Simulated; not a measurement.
## Electronic structure of C2H7FO3Si in real space

Input file:

```
crystal:
  periodic: [false, false, false]
  atoms:
    - { symbol: O, position_ang: [0.0584, -2.1565, 0.6187] }
    - { symbol: C, position_ang: [1.1702, -1.4002, 0.2324] }
    - { symbol: O, position_ang: [0.8297, -0.4527, -0.7842] }
    - { symbol: Si, position_ang: [0.2926, 1.0216, -0.3003] }
    - { symbol: O, position_ang: [0.1994, 1.9758, -1.6649] }
    - { symbol: C, position_ang: [-1.4376, 0.8482, 0.5304] }
    - { symbol: F, position_ang: [-1.9476, 2.0662, 0.77] }
    - { symbol: H, position_ang: [-0.0541, -2.7917, -0.0699] }
    - { symbol: H, position_ang: [1.6256, -0.9209, 1.1656] }
    - { symbol: H, position_ang: [1.9089, -2.1047, -0.1447] }
    - { symbol: H, position_ang: [1.1753, 1.6135, 0.673] }
    - { symbol: H, position_ang: [-0.2612, 1.6334, -2.3936] }
    - { symbol: H, position_ang: [-2.1903, 0.3087, -0.1143] }
    - { symbol: H, position_ang: [-1.3822, 0.3299, 1.5106] }
basis:
  gaussian: { orbitals: def2-SVP }
hamiltonian:
  xc: b3lyp
  dispersion: d4
relax:
  f_tol: 0.015
  max_steps: 40
output:
  orbitals: {}
```

Command:

```sh
dft run input.yaml --threads 2 --pin off --max-ram 3072MiB --backend cpu --events-out ev --progress --plain --runs-dir out
```

The fields are those of the relaxed geometry.

Method: RKS B3LYP-D4/def2-SVP.

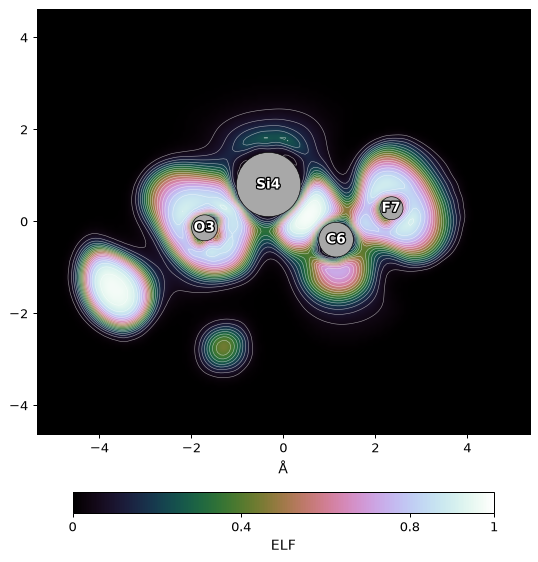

Figure 1. Electron localisation function on the plane of atoms O3, Si4 and C6. Grey discs cover the atomic cores.

Describe what can be read from this map.

Answer. The plane passes through O, Si, C and F nuclei. C–F (1.39 Å): the ELF peaks at about 0.85 between the atoms: a shared but strongly polarised pair. Si–O (1.68 Å): the ELF peaks at about 0.90 between the atoms, as expected for a shared but strongly polarised pair. C–Si (1.89 Å): the ELF peaks at about 1 between the atoms, as expected for a shared electron pair. The ELF also peaks beside O3 and F7, away from the bonds: lone-pair regions.

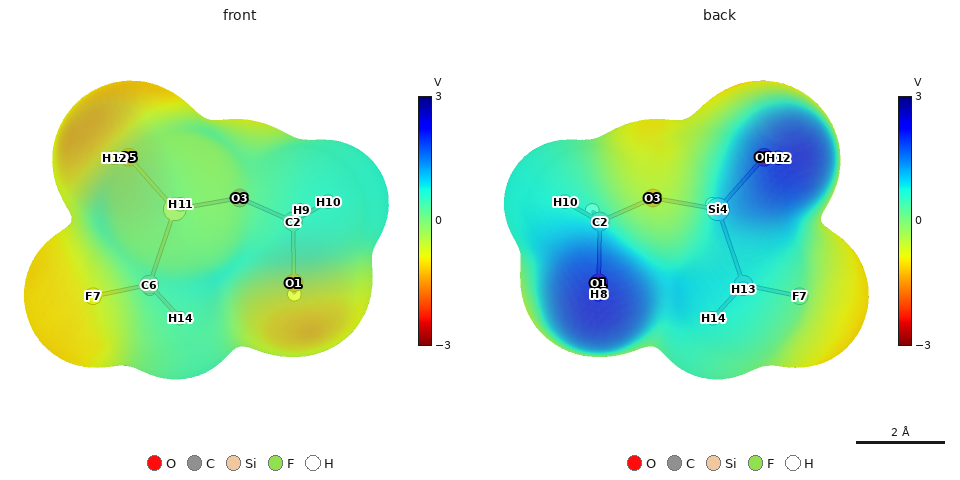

Figure 2. The electrostatic potential painted on the density surface at 0.001 e/bohr³, seen from the front and from behind; red is negative and blue positive.

Which sites attract a positive test charge, and which a negative one?

Answer. A positive charge is drawn to the negative regions and a negative charge to the positive ones. The most negative region (about −1.3 V) lies over O5, the most positive (about +2.1 V) over H8 and H12. O5 is a likely acceptor of a hydrogen bond.

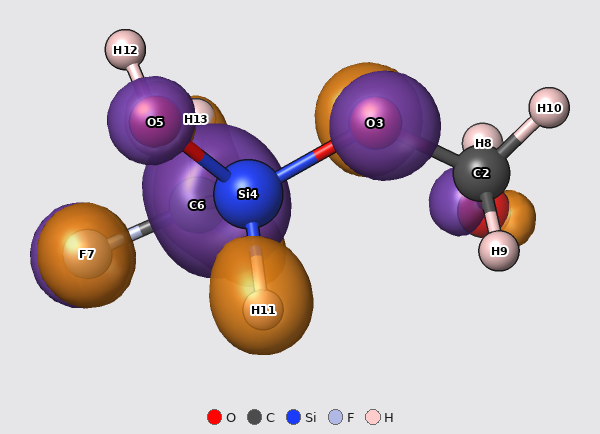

Figure 3. The HOMO at ±0.15 Å⁻³ᐟ² (orange and purple are the two phases), seen from one side.

Where does this orbital lie, and at what energy?

Answer. By Hirshfeld shares it lies mainly on C6 (about 25 %), F7 (about 20 %), O3 (about 20 %), Si4 (about 15 %), O5 (about 5 %) and H11 (about 5 %). Its energy is −7.73 eV.

Time and hardware: the B3LYP-D4/def2-SVP relaxation behind this (14 atoms in its input) took 64 s on 2 threads of Arm Neoverse V2, with a peak memory of 0.37 GiB. The host was shared, and the program was a development build.
